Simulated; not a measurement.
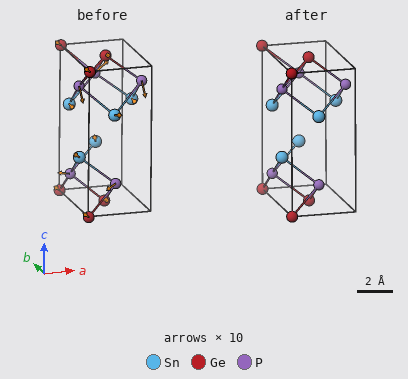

The structure of solid Sn2GeP2 (a generated structure, set up in P1) (coarse preliminary run) before (left) and after (right) a relaxation, at one scale. The orange arrows give the displacements (the part carried along by the change of the cell is left out), magnified 10 times.

The picture is a ball-and-stick view of the cell of the calculation, seen slightly off an axis.

All numbers below come from DFT PBE, scalar-relativistic, plane waves, PAW.

The input:
```yaml
crystal:
  lattice:
    - [1.8867442711, -3.3139421613, -0.0375864267]
    - [-5.7761610109, -3.3808733373, 0.1107511034]
    - [0.1684010021, -0.0013162394, -8.8672707126]
  atoms:
    - { symbol: Sn, position: [-0.0012107314, 0.673772436, 0.6512860829] }
    - { symbol: Sn, position: [0.4863972514, 0.1606130769, 0.6512345112] }
    - { symbol: Sn, position: [0.502701282, 0.8394351184, 0.3441251807] }
    - { symbol: Sn, position: [1.0115698318, 0.3432371207, 0.3455686551] }
    - { symbol: Ge, position: [0.0115925953, 1.0036318066, 0.9959146596] }
    - { symbol: Ge, position: [0.4901778524, 0.4971381422, 1.0007872869] }
    - { symbol: P, position: [0.0189977384, 0.6650424917, 0.1726231162] }
    - { symbol: P, position: [0.5115837477, 0.1606648702, 0.1794663453] }
    - { symbol: P, position: [0.4736504199, 0.8224713033, 0.8200829543] }
    - { symbol: P, position: [0.9945400126, 0.3339936341, 0.8389112079] }
basis:
  ecutwfc: 420
kpoints:
  mp_grid: { grid: [6, 4, 4] }
hamiltonian:
  xc: pbe
scf:
  occupations: { method: gaussian, width: 0.2 }
  lower_state_search: "off"
output:
  forces: true
  stress: true
  eigenvalues: true
relax:
  adjacent_minimum: "off"
  f_tol: 0.025
  max_steps: 60
  cell: { stress_tol: 0.25 }
```

Run as
```bash
dft run input.yaml --threads 1 --pin off --max-ram 2560MiB --backend cpu --events-out ev --progress --plain --runs-dir out
```

Describe what moved and what it gained.

The run was cut off at its time limit before the program reported convergence, but its last step already meets the force threshold: the largest component is 0.0048 eV/Å against 0.025 eV/Å. The pressure is within 0.03 GPa of its target. The atom that moves furthest relative to the cell is P9 (0.13 Å roughly along [3 1 1]). Largest moves by element: P 0.13 Å, Sn 0.07 Å, Ge 0.06 Å. Cell: a 3.814 → 3.872 Å (+1.5 %), b 6.694 → 6.654 Å (−0.6 %), c 8.869 → 8.735 Å (−1.5 %), α 91.9° → 90.8°, β 88.9° → 90.0°, γ 89.3° → 90.0°. Volume −0.5 %. Near-neighbour distances that change, for instance: Ge5–P9 2.858 → 2.694 Å, Sn1–P10 2.862 → 2.707 Å, Sn1–P9 2.561 → 2.709 Å, Ge6–P7 2.559 → 2.691 Å. Among the angles between lasting bonds that change: Sn1–P9–Ge5 172.8° → 179.5°, P8–Ge5–P9 92.8° → 88.1°, P8–Ge5–P9 175.3° → 179.9°. The space group (tolerance 0.01 Å) goes from P1 (No. 1) to C2/m (No. 12). Over 3 geometry steps the energy falls by 19.7 meV per atom. Largest force component: 0.6 eV/Å at the start, 0.0048 eV/Å at the end. Pressure: 0.72 GPa at the start and 0.03 GPa at the end.

Limits of the set-up: without a dispersion correction the spacing of layers or molecules that only dispersion holds together is unreliable.

The PBE cell relaxation behind this (10 atoms in its input) was stopped at its time limit after 6.8 min of wall time on one thread of Arm Neoverse V2, with a peak memory of 0.77 GiB. The host was shared, so the time is rough. The program was a development build.
